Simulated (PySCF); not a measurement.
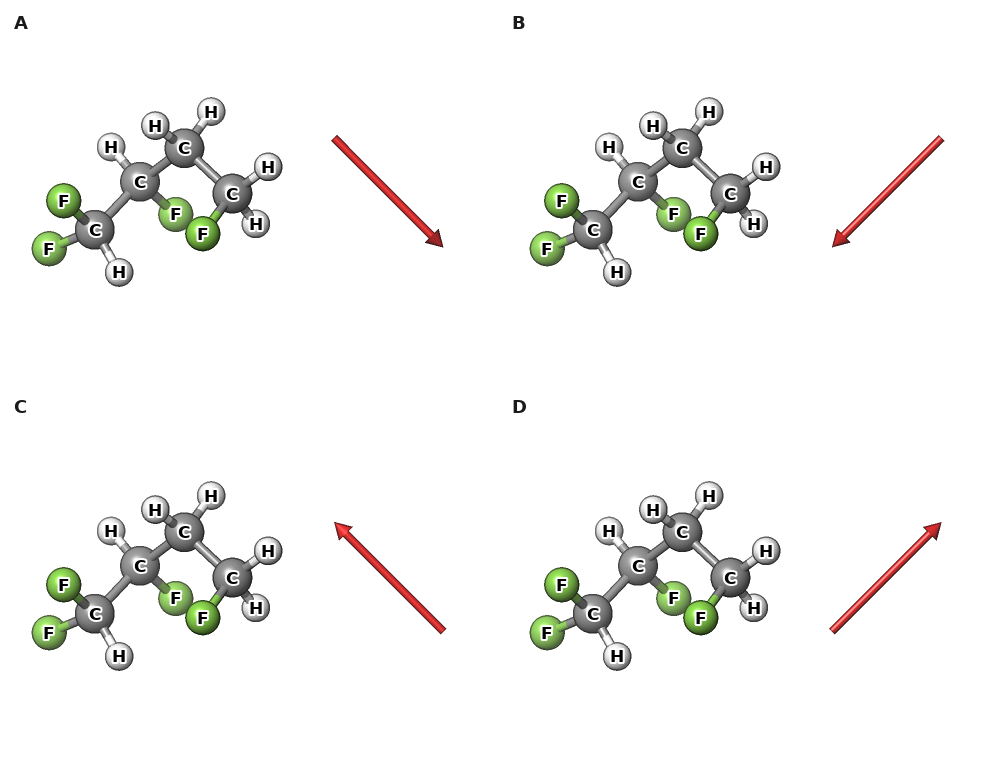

The same molecule four times, each with an arrow. The computed structure is the end point of a GFN2-xTB optimisation. No frequency run is at hand to confirm it as a minimum. Properties computed with B3LYP/pcJ-1, gas phase (PySCF 2.14.0).

> Which arrow points along the dipole moment, from the negative to the positive end?

D. The dipole moment is 2.83 D.

The B3LYP/pcJ-1 indirect spin-spin coupling run behind this (14 atoms in its input) took 2.4 min (wall time) on one thread of Arm Neoverse N1, with a peak memory of 1 GiB. The host was shared with other jobs, which can slow a run.
